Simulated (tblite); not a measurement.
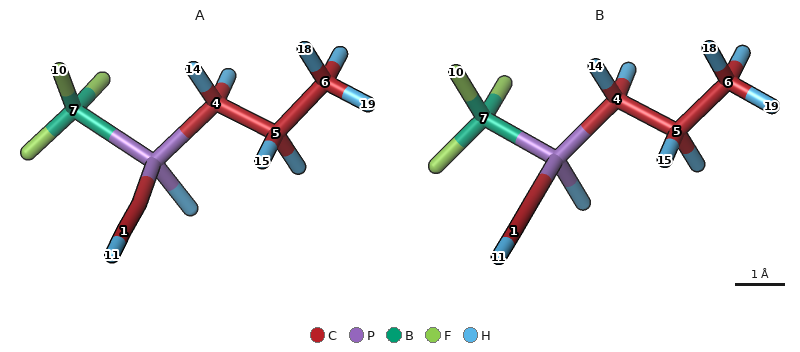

Two geometries of C5H9BF3P, drawn at one scale. One is the start of a relaxation, the other its converged end. Style: stick. Shown from a free direction.

Level of theory: GFN2-xTB geometry optimisation, gas phase (tblite 0.8.0). 

Question: Which of the two is the end point?

Answer: Structure A is the relaxed one. The atom that moves furthest after the best rigid fit is an F atom (0.34 Å). By element the largest moves are F 0.34 Å, B 0.30 Å, H 0.28 Å, C 0.20 Å, P 0.11 Å. Some distances before and after: B–P 1.898 → 2.154 Å, B–F 1.460 → 1.350 Å, B–F 1.447 → 1.341 Å, C–H 1.119 → 1.088 Å. Among the angles between lasting bonds that change: B–P–H 108.4° → 124.4°, P–B–F 109.4° → 100.1°, C–P–H 108.7° → 99.8°. Over 75 geometry steps the energy falls by 0.666 eV.

Cost: the GFN2-xTB geometry optimisation behind this (19 atoms in its input) needed 0.55 s of wall time on one thread of Arm Neoverse V2, with a peak memory of 0.18 GiB. The host was shared, so the time is rough.
